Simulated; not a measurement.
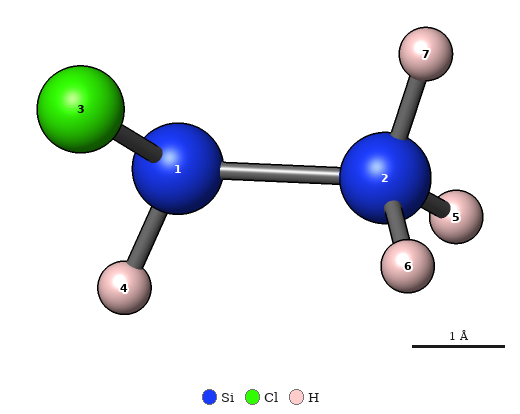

Figure 1. The structure as given in the input (ball-and-stick view, seen at a tilt; atoms are numbered from 1 in the order of the input). Bond lengths as drawn: Cl–Si 2.09 Å, H–Si 1.49 to 1.50 Å and Si–Si 2.34 Å.

**Single-point calculation, with input and output: Si$_{2}$H$_{4}$Cl**

- system: Si$_{2}$H$_{4}$Cl, multiplicity 2
- method: HF/def2-SVP, UHF

The geometry was optimised with r2SCAN/def2-SVP.

## Input
```yaml
basis:
  gaussian:
    orbitals: def2-SVP
crystal:
  periodic: [false, false, false]
  atoms:
    - {symbol: Si, position_ang: [-0.393429, 0.822472, -0.660004]}
    - {symbol: Si, position_ang: [0.547740, -0.795570, 0.746860]}
    - {symbol: Cl, position_ang: [-1.565267, -0.135207, -2.096872]}
    - {symbol: H, position_ang: [0.608670, 1.675127, -1.376827]}
    - {symbol: H, position_ang: [1.356329, -0.115674, 1.804030]}
    - {symbol: H, position_ang: [1.425332, -1.735729, -0.018218]}
    - {symbol: H, position_ang: [-0.558176, -1.569319, 1.383930]}
magnetization:
  spin_polarized: true
  initial_magnetization: 1
hamiltonian:
  xc: hf
```

Launched with:
```bash
dft run job.yaml --threads 1 --pin off --max-ram 3480MiB --events-out events.jsonl --progress --plain --runs-dir runs
```

## Log
```
Functional definition: HF
  name "HF"
  exchange = exact_x
  correlation = 0
699 factors; integrals over basis functions are off by at most 1.2e-3 eV
mean field evaluation 1: about -28281.2877 eV, gradient 1.1e1 eV
mean field evaluation 2: about -28281.2891 eV, gradient 1.1e1 eV
mean field evaluation 4: about -28282.6413 eV, gradient 1.6e0 eV
mean field evaluation 8: about -28282.6840 eV, gradient 1.2e-3 eV
mean field -28282.68403390 eV, -1039.3694675541 hartree, gradient 1.3e-5 eV, S^2 0.756322; 0 other end points of the search recorded, 0 dependent functions left out
reference -28282.68403390 eV, -1039.3694675541 hartree; 25, 24 occupied and 49, 50 virtual orbitals, 699 factors
Total energy: -28282.68403390 eV, -1039.3694675541 hartree
```

## Results in brief

```tsv
quantity	value
outcome	converged
total energy	−1039.369468 hartree
basis functions	74
⟨S²⟩	0.756
SCF solution under orbital rotations	stable
hardware	1 thread of Arm Neoverse V2, 24 GiB of memory available, shared host
wall time	0.93 s
peak memory	0.14 GiB
```
